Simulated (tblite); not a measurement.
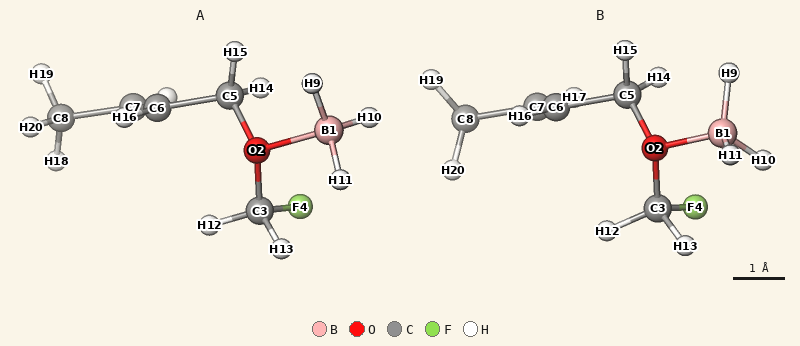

Two geometries of C5H12BFO, drawn at one scale. One is the start of a relaxation, the other its converged end. The picture is a ball-and-stick view, seen at a tilt.

The calculation used GFN2-xTB geometry optimisation, gas phase (tblite). 

### Which of the two is the end point?

Structure A is the relaxed one. After 168 geometry steps the energy has fallen by 82.1 kJ/mol. H20 moves most after the best rigid fit: 1.13 Å. Largest moves by element: H 1.13 Å, B 0.28 Å, C 0.15 Å, F 0.10 Å, O 0.10 Å. Near-neighbour distances that change, for instance: B1–O2 1.458 → 1.688 Å, O2–C5 1.390 → 1.441 Å, C3–H13 1.136 → 1.094 Å, B1–H11 1.212 → 1.185 Å. Among the angles between lasting bonds that change: O2–B1–H11 111.1° → 102.7°, H12–C3–H13 104.2° → 112.2°, F4–C3–H12 114.1° → 106.1°. Among other motions, groups turn about C7–C8 by about 60°, B1–O2 by about 40°.

Time and hardware: a run of the GFN2-xTB geometry optimisation behind this (20 atoms in its input) took 1.6 s of wall time on one thread of Intel Xeon, with a peak memory of 0.18 GiB. The host was shared with other jobs, which can slow a run.
